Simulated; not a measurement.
# Moving the knobs of a GW run on InTe (GaSe-type monolayer)

A base run on InTe (GaSe-type monolayer), then changed inputs.

Method: G0W0 on PBE, plane waves, PAW; PAW set soft_1.

In doubt: GW ran without a cut-off Coulomb interaction for the vacuum (step 4), so the values of those runs are not to be relied on.

### Step 1. The starting structure

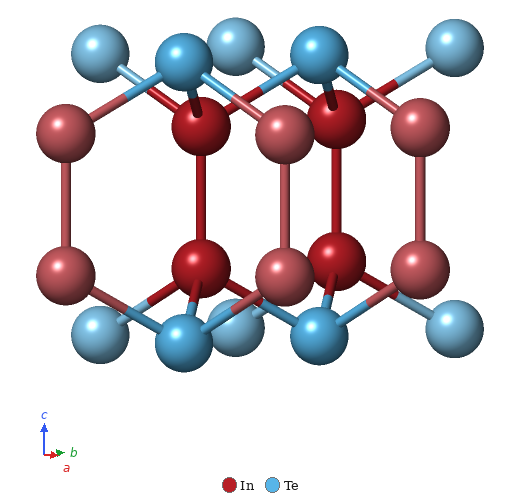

The starting structure, seen from the side, with the c axis up (indium red, tellurium blue). 1×2×1 cells are drawn. Some periodic images of atoms are drawn too.

The cell holds 4 atoms: 2 In and 2 Te. Cell: a = 4.388 Å, b = 4.388 Å, c = 34.400 Å, α = 90.0°, β = 90.0°, γ = 120.0°. Vacuum lies along c.

The structure was relaxed with PBE. The runs that relaxed it are not among those shown. Spin-orbit coupling is left out unless a step names it. The Coulomb interaction is cut off across the vacuum.

### Step 2. The base run: 3×3×1 mesh, 698 empty bands, screening to 66 eV, PAW set soft_1 files

G0W0 replaces the xc potential by the self-energy, built once from these orbitals. Only a window of levels is corrected, while the sums run over the empty bands that the input names. This step takes PAW set soft_1 files.

File input.yaml:

```yaml
crystal:
  lattice:
    - [4.387624837, 0.0, 0.0]
    - [-2.1938124185, 3.7997945711, 0.0]
    - [0.0, 0.0, 34.4]
  atoms:
    - { symbol: In, position: [0.3333333333, 0.6666666667, 0.541019175] }
    - { symbol: In, position: [0.3333333333, 0.6666666667, 0.458980825] }
    - { symbol: Te, position: [0.6666666667, 0.3333333333, 0.5811509053] }
    - { symbol: Te, position: [0.6666666667, 0.3333333333, 0.4188490947] }
  periodic: [true, true, false]
kpoints:
  mp_grid: { grid: [3, 3, 1] }
hamiltonian:
  xc: pbe
  pseudopotentials: { kind: paw, paw: { folder: soft_1 } }
scf:
  occupations: { method: fixed }
gw:
  n_empty_bands: 698
  ecut_chi: 66.0
  qp_bands: [v2, c2]
  qp_kpoints: band_edges
  screening: { model: contour_deformation }
```

Command:

```
dft run input.yaml --threads 3 --pin off --max-ram 92160MiB --backend cuda --events-out ev --progress --plain --runs-dir out --devices 1 --max-vram 13GiB
```

Numbers of over 12 decimals in the logs are rounded to 6 here.

Output:

```text
GPUs: using 1 of 1 available (devices: 1).
Engine: dft, x86_64-unknown-linux-gnu
Pseudopotentials: kind: paw
Pseudopotential: In, paw, valence charge 13, recommended cutoff 420 eV (normal), soft_1/In.paw
Pseudopotential: Te, paw, valence charge 16, recommended cutoff 420 eV (normal), soft_1/Te.paw
Functional definition: PBE
  parameter kappa = 0.804
  parameter beta = 0.066725
  exchange = pbe_x(kappa = kappa, mu = beta*pi^2/3)
  correlation = pbe_c(beta = beta)
device memory: the entry about to start is reckoned to put 4.4 GiB on a device that reports 35.4 GiB free (of which the cap on the GPU budget leaves the run 13.0 GiB)
GPU FFT provider: cuFFT
GPU libraries: cuBLAS 13.8.2, cuFFT 12.4.0, cuSOLVER 12.3.4
Crystal: 4 atoms, lattice volume = 573.519 Å³
Basis set: ecut = 420 eV, 11293 PW (Γ)
Bands: 35, of which v1, the nominal top of the filled ones, is band 29 counted from 1 (28 counted from 0)
Symmetry: 12 space group operations
Space group: P-6m2 (ITA 187), of the structure as read, at distance tolerance 8.3e-5 Å
k-points: 3 of 9 (time reversal used)
Non-local potential: In, projectors of the file, l = 0: 2, l = 1: 2, l = 2: 2, l = 3: 1
Non-local potential: Te, projectors of the file, l = 0: 2, l = 1: 2, l = 2: 2, l = 3: 1
PAW form: soft (Blöchl's): semilocal exchange-correlation on the pseudo side does not see the compensation charge
PAW one-centre angular grid: In, 590 points (default); XC on 64 Gauss nodes
PAW one-centre angular grid: Te, 590 points (default); XC on 64 Gauss nodes
Initial density: superposition of atomic densities (neutral atoms: chi_scale 0, normalization atom)
Initial wavefunctions: pseudopotential atomic-orbital guess
GPU buffer pool allocated for 216000 grid points (all kernels)
GPU transforms: local potential and band sums: pruned to the plane-wave sphere, on 30×30×240
Functional: x = pbe(κ = 0.804, μ = 0.219515), c = pbe(β = 0.066725)
iter 1 solved again at ethr=1.88e-3 eV; its pass at ethr=3.10e-3 eV (dr2=1.09e0 eV) is discarded
SCF iter   1: F=—  HF=-25157.170698 eV  |F-HF|=—  |Δ(HF+E_count)|=         —  Δρ=1.08e-2  dr2=1.10e0  ethr=1.88e-3  ⟨swp⟩=1.0  Hψ=560  notcnv=0  defer=12
preconditioner: auto → Resta (q_TF=auto, 1.862 Å⁻¹)  ε∞=1.6  [insulator: Δε(μ)=1.437 eV  Ē_g=12.845 eV  n_scr=74 (ndim 8)  ℏωp=9.6 eV  f_vac=0.718  ε∞_Penn≈1.6  vacuum switching on, ρ_ref=1.2e-2 e/Å³]
SCF iter   2: F=—  HF=-25156.994655 eV  |F-HF|=—  |Δ(HF+E_count)|=   1.76e-1  Δρ=5.91e-3  dr2=3.64e-1  ethr=1.88e-3  ⟨swp⟩=4.7  Hψ=197  notcnv=0  defer=12
SCF iter   3: F=—  HF=-25156.993751 eV  |F-HF|=—  |Δ(HF+E_count)|=   9.04e-4  Δρ=3.30e-3  dr2=2.39e-1  ethr=6.28e-4  ⟨swp⟩=4.3  Hψ=217  notcnv=0  defer=12
[...]
SCF converged after 9 iterations
Free energy (F): -25156.963551 eV
Harris-Foulkes:  -25156.963552 eV  (|F-HF|=3.94e-8)
Internal energy: -25156.963551 eV  (E = F + TS)
E sigma→0 (E₀):  -25156.963551 eV
Fermi energy:    -5.394621 eV
--- Per-component energies (eV) ---
  E_band       = -1380.273184
  E_kinetic    = 779.344813
  E_local      = -114345.055613  (includes V_loc(G=0)·N_el)
  E_nonlocal   = 786.723843
  E_hartree    = 56563.988473
  E_xc         = -528.769651
  E_vxc        = -379.750535  (∫ρ·V_xc dr)
  E_paw        = -17762.750889  (= ΣΔE_a)
  E_vpaw       = -1349.495519  (= ΣTr[D̂ρ^β])
  E_aug_tail   = 0.000497  (compensation charges beyond the density's cutoff)
  E_ewald      = 49349.554976
  E_smearing   = -0.000000  (= −TS)
  E_closure    = 0.000000  (closes the sum)
  Σ components = -25156.963551   (vs F -25156.963551, Δ=0.00e0)
--- Band table (eV) ---
  k-point 0: bands = [... 25 lower, -5.7563, -5.6446, -5.6446, -5.3946, -4.0165, -3.1423, -1.6197 (-1.6197°), -1.6197 (-1.6197°), ... 2 higher]
  k-point 1: bands = [... 25 lower, -6.8912, -6.5843, -6.3874, -5.8411, -3.4689, -3.2229, -1.3993, -1.3143, ... 2 higher]
  k-point 2: bands = [... 25 lower, -7.8823, -6.9510, -6.6407, -6.4530, -3.0630, -3.0056, -1.5056, -0.8801, ... 2 higher]
  ° read free of the cell's end (the report's vacuum.weakly_bound_levels)
--- G₀W₀: contour deformation, 6 samples at zero and on the imaginary axis and 1 off it, 9 q-points, 698 empty bands' worth ---
  eigenvalues of the whole cell's RPA ε∞ on this k-mesh (on a slab, of 1 + 4πα/V) = 1.2230, 5.0581, 5.0581; static W/v taken at q = 0 is 0.376592
  bands read: the sum over 727 bands ends inside a degenerate multiplet in 1 slot, whose members it reads at an even weight; the widest, k=0: bands 727 to 728 (counted from 1) at 1/2 each
  gw.qp_kpoints: band_edges: 2 of 3 stored k-points solved, in 1 pass; an edge of the gap read off the rows below is read off those points alone
    valence top: of the k-points left out ik 2 came nearest to being solved in a further pass, in band 29 (counted from 1, as in the quasiparticle table): it holds the edge there only if its correction is more favourable than any solved in that band by at least 1.058 eV; those differ by 0.090 eV
    conduction bottom: of the k-points left out ik 2 came nearest to being solved in a further pass, in band 31 (counted from 1, as in the quasiparticle table): it holds the edge there only if its correction is more favourable than any solved in that band by at least 0.901 eV; those differ by 0.183 eV
    ik  band        ε_KS         Σx   Σc(E_QP)       V_xc       Z   E_QP_lin       E_QP  E_QP is
     0    28     -5.6446   -16.3948     1.6890   -14.3103  0.7075    -6.0470    -6.0400  root
     0    29     -5.3946   -13.5983     0.9298   -12.4078  0.7200    -5.6577    -5.6553  root
     0    30     -4.0165    -9.5204    -3.2053   -12.9556  0.7342    -3.7848    -3.7865  root
     0    31     -3.1423    -7.7927    -3.7966   -11.8931  0.7289    -2.8325    -2.8384  root
     1    28     -6.3874   -15.8298     1.8606   -13.5330  0.6975    -6.8336    -6.8236  root
     1    29     -5.8411   -14.1607     1.2159   -12.5937  0.7140    -6.1973    -6.1922  root
     1    30     -3.4689    -9.5285    -3.2857   -13.0707  0.7298    -3.2101    -3.2124  root
     1    31     -3.2229    -6.6115    -3.4293   -10.1613  0.7374    -3.1018    -3.1023  root
```

Run time: 23 s. Hardware: 1 × NVIDIA H100 80GB HBM3 (shared by 6 runs) with 3 threads of AMD EPYC 7R13 (Zen 3), shared host; peak memory 1.9 GiB; 24 s of CPU time.

The column dr2 measures how far the density is from self-consistency, as an energy; F and HF (Harris–Foulkes) agree once it is small.

This step gave:

```
bands summed                                 : 727
plane waves in the screening matrix          : 651
q-points in the mesh                         : 9
G0W0 gap on the mesh                         : 1.869 eV
k of the valence top                         : 0, 0, 0
k of the conduction bottom                   : 0, 0, 0
starting gap on the mesh                     : 1.378 eV
Z at the valence top                         : 0.7200
Z at the conduction bottom                   : 0.7342
least direct G0W0 gap on the computed points : 1.869 eV
```

The gap on the mesh goes from 1.38 eV to 1.87 eV, a correction of +0.49 eV. Between the two edge states, bare exchange in place of the xc potential would open the gap by 4.63 eV, and correlation takes back 4.14 eV.

### Step 3. Variant: taller cell

The cell differs from the one that the last finished run ended in (c 34.400 → 46.400 Å).

input.yaml, the sections that differ from step 2:

```yaml
crystal:
  lattice:
    - [4.387624837, 0.0, 0.0]
    - [-2.1938124185, 3.7997945711, 0.0]
    - [0.0, 0.0, 46.4]
  atoms:
    - { symbol: In, position: [0.3333333333, 0.6666666667, 0.5304107677] }
    - { symbol: In, position: [0.3333333333, 0.6666666667, 0.4695892323] }
    - { symbol: Te, position: [0.6666666667, 0.3333333333, 0.5601636022] }
    - { symbol: Te, position: [0.6666666667, 0.3333333333, 0.4398363978] }
  periodic: [true, true, false]
gw:
  n_empty_bands: 941
  ecut_chi: 66.0
  qp_bands: [v2, c2]
  qp_kpoints: band_edges
  screening: { model: contour_deformation }
# kpoints, hamiltonian, scf: as in step 2
```

Output:

```text
GPUs: using 1 of 1 available (devices: 1).
[...]
GPU FFT provider: cuFFT
GPU libraries: cuBLAS 13.8.2, cuFFT 12.4.0, cuSOLVER 12.3.4
Crystal: 4 atoms, lattice volume = 773.584 Å³
Basis set: ecut = 420 eV, 15245 PW (Γ)
Bands: 35, of which v1, the nominal top of the filled ones, is band 29 counted from 1 (28 counted from 0)
[... 1 set-up line as in the run before ...]
[...]
k-points: 3 of 9 (time reversal used)
[...]
GPU buffer pool allocated for 288000 grid points (all kernels)
[...]
SCF iter   9: F=-25156.963563 eV  HF=-25156.963563 eV  |F-HF|=2.82e-8  |Δ(HF+E_count)|=   7.11e-8  Δρ=2.40e-6  dr2=5.66e-8  ethr=1.72e-10  ⟨swp⟩=24.0  Hψ=734  notcnv=0
SCF 1 converged in 9 iterations: F = -25156.963563 eV  dr2 = 5.66e-8
[...]
NSCF: frozen V_eff on 3 k-points
[...]
G₀W₀ screening: q 1/3
[... further progress lines ...]
[...]
SCF converged after 9 iterations
Free energy (F): -25156.963563 eV
[...]
Internal energy: -25156.963563 eV  (E = F + TS)
E sigma→0 (E₀):  -25156.963563 eV
Fermi energy:    -5.394527 eV
[...]
--- Band table (eV) ---
  k-point 0: bands = [... 25 lower, -5.7562, -5.6445, -5.6445, -5.3945, -4.0164, -3.1422, -1.6196 (-1.6196°), -1.6196 (-1.6196°), ... 2 higher]
  k-point 1: bands = [... 25 lower, -6.8911, -6.5842, -6.3873, -5.8411, -3.4688, -3.2228, -1.3992, -1.3142, ... 2 higher]
  k-point 2: bands = [... 25 lower, -7.8822, -6.9509, -6.6406, -6.4529, -3.0629, -3.0056, -1.5055, -0.8800, ... 2 higher]
  ° read free of the cell's end (the report's vacuum.weakly_bound_levels)
[...]
0    28     -5.6445   -16.3948     1.6877   -14.3103  0.7075    -6.0482    -6.0413  root
     0    29     -5.3945   -13.5984     0.9281   -12.4078  0.7200    -5.6594    -5.6570  root
     0    30     -4.0164    -9.5204    -3.2071   -12.9557  0.7342    -3.7864    -3.7881  root
     0    31     -3.1422    -7.7927    -3.7982   -11.8932  0.7289    -2.8341    -2.8399  root
     1    28     -6.3873   -15.8298     1.8594   -13.5330  0.6975    -6.8348    -6.8248  root
     1    29     -5.8411   -14.1607     1.2143   -12.5937  0.7140    -6.1988    -6.1937  root
     1    30     -3.4688    -9.5285    -3.2872   -13.0707  0.7298    -3.2116    -3.2139  root
     1    31     -3.2228    -6.6115    -3.4306   -10.1613  0.7374    -3.1030    -3.1035  root
```

Elapsed: 21 s, on 1 × NVIDIA H100 80GB HBM3 (shared by 6 runs) with 3 threads; peak memory 2.6 GiB; 20 s of CPU time.

The G0W0 gap on the mesh is 1.869 eV.

Against the base:

```
        setting  base  variant
    empty bands   698      941
cell height (Å)  34.4     46.4
```

```
                                    quantity  variant   base
                    starting gap on the mesh    1.378  1.378
                        G0W0 gap on the mesh    1.869  1.869
least direct G0W0 gap on the computed points    1.869  1.869
                        Z at the valence top    0.720  0.720
                  Z at the conduction bottom    0.734  0.734
```

### Step 4. Variant: repeated sheets, Coulomb interaction not cut

The cell differs from the one that the last finished run ended in (c 46.400 → 29.600 Å).

input.yaml, the sections that differ from step 3:

```yaml
crystal:
  lattice:
    - [4.387624837, 0.0, 0.0]
    - [-2.1938124185, 3.7997945711, 0.0]
    - [0.0, 0.0, 29.6]
  atoms:
    - { symbol: In, position: [0.3333333333, 0.6666666667, 0.5476709332] }
    - { symbol: In, position: [0.3333333333, 0.6666666667, 0.4523290668] }
    - { symbol: Te, position: [0.6666666667, 0.3333333333, 0.5943105115] }
    - { symbol: Te, position: [0.6666666667, 0.3333333333, 0.4056894885] }
  periodic: [true, true, true]
gw:
  n_empty_bands: 600
  ecut_chi: 66.0
  qp_bands: [v2, c2]
  qp_kpoints: band_edges
  screening: { model: contour_deformation }
# kpoints, hamiltonian, scf: as in step 3
```

Output:

```text
GPUs: using 1 of 1 available (devices: 1).
[...]
GPU FFT provider: cuFFT
GPU libraries: cuBLAS 13.8.2, cuFFT 12.4.0, cuSOLVER 12.3.4
Crystal: 4 atoms, lattice volume = 493.493 Å³
Basis set: ecut = 420 eV, 9693 PW (Γ)
Bands: 35, of which v1, the nominal top of the filled ones, is band 29 counted from 1 (28 counted from 0)
[... 1 set-up line as in the run before ...]
[...]
k-points: 3 of 9 (time reversal used)
[...]
GPU buffer pool allocated for 180000 grid points (all kernels)
[...]
SCF iter   8: F=-25156.963569 eV  HF=-25156.963569 eV  |F-HF|=2.03e-8  |Δ(HF+E_count)|=   5.22e-7  Δρ=2.10e-6  dr2=2.64e-8  ethr=1.72e-10  ⟨swp⟩=16.0  Hψ=543  notcnv=0
SCF 1 converged in 8 iterations: F = -25156.963569 eV  dr2 = 2.64e-8
[...]
G₀W₀ screening: q 1/3
[... further progress lines ...]
[...]
SCF converged after 8 iterations
Free energy (F): -25156.963569 eV
[...]
Internal energy: -25156.963569 eV  (E = F + TS)
E sigma→0 (E₀):  -25156.963569 eV
Fermi energy:    -1.959932 eV
[...]
--- Band table (eV) ---
  k-point 0: bands = [... 25 lower, -2.3217, -2.2100, -2.2100, -1.9599, -0.5818, 0.2924, 1.8150, 1.8150, ... 2 higher]
  k-point 1: bands = [... 25 lower, -3.4566, -3.1497, -2.9528, -2.4064, -0.0342, 0.2118, 2.0354, 2.1204, ... 2 higher]
  k-point 2: bands = [... 25 lower, -4.4477, -3.5163, -3.2060, -3.0184, 0.3717, 0.4290, 1.9292, 2.5546, ... 2 higher]
[...]
0    28     -2.2100   -16.4227     1.7447   -14.3103  0.7085    -2.5833    -2.5777  root
     0    29     -1.9599   -13.7988     1.0436   -12.4078  0.7209    -2.3115    -2.3073  root
     0    30     -0.5818    -9.3874    -3.2681   -12.9556  0.7352    -0.2787    -0.2816  root
     0    31      0.2924    -7.7725    -3.8223   -11.8931  0.7299     0.5961     0.5907  root
     1    28     -2.9528   -15.8645     1.9172   -13.5330  0.6985    -3.3756    -3.3671  root
     1    29     -2.4064   -14.2931     1.3074   -12.5937  0.7149    -2.8045    -2.7984  root
     1    30     -0.0342    -9.4302    -3.3369   -13.0707  0.7308     0.2726     0.2694  root
     1    31      0.2118    -6.5755    -3.4632   -10.1613  0.7384     0.3349     0.3344  root
```

Wall time 22 s (1 × NVIDIA H100 80GB HBM3 (shared by 6 runs) with 3 threads); peak memory 1.7 GiB; 14 s of CPU time.

Against the base:

```
        setting               base  variant
    empty bands                698      600
cell height (Å)               34.4     29.6
Coulomb cut-off  across the vacuum     none
```

```
                                    quantity  variant   base
                    starting gap on the mesh    1.378  1.378
                        G0W0 gap on the mesh    2.026  1.869
least direct G0W0 gap on the computed points    2.026  1.869
                        Z at the valence top    0.721  0.720
                  Z at the conduction bottom    0.735  0.734
```

### Step 5. What came out

```
base                                         : 1.87 eV, 23 s
taller cell                                  : 1.87 eV, 21 s
repeated sheets, Coulomb interaction not cut : 2.03 eV, 22 s
```

**Reading.** Taller cell: the gap moves by +0.0001 eV. The variant differs from the base in empty bands and cell height together, so the change can't be laid to one of them. Repeated sheets, Coulomb interaction not cut: the gap moves by +0.16 eV; such settings are too crude to quote. The variant differs from the base in empty bands, cell height and Coulomb cut-off together, so the change can't be laid to one of them. All runs here use a coarse mesh and modest cutoffs; they test settings and are not final values. The mesh in the plane is coarse for a sheet; gap and any exciton binding can still move on denser ones. The many-body steps are scalar-relativistic: spin-orbit coupling is not in them.

[Paths, hosts, dates, memory and timing lines, banners, echoed tables and standing remarks are left out of the program output.]

[Logs are printed without paths, hosts, clocks, repeated set-up lines and the standing remarks that a program may print on its own settings, such as how far it seeks lower states.]

[Runs of the session that timed out or met a known fault of the program may be left out.]

[Cells called generated may have been cut or substituted from an entry of the Crystallography Open Database or the Materials Project.]

[Hosts, paths, dates, database ids (printed as entryN), source tags and the programs' standing remarks are cut or masked in the printed files.]
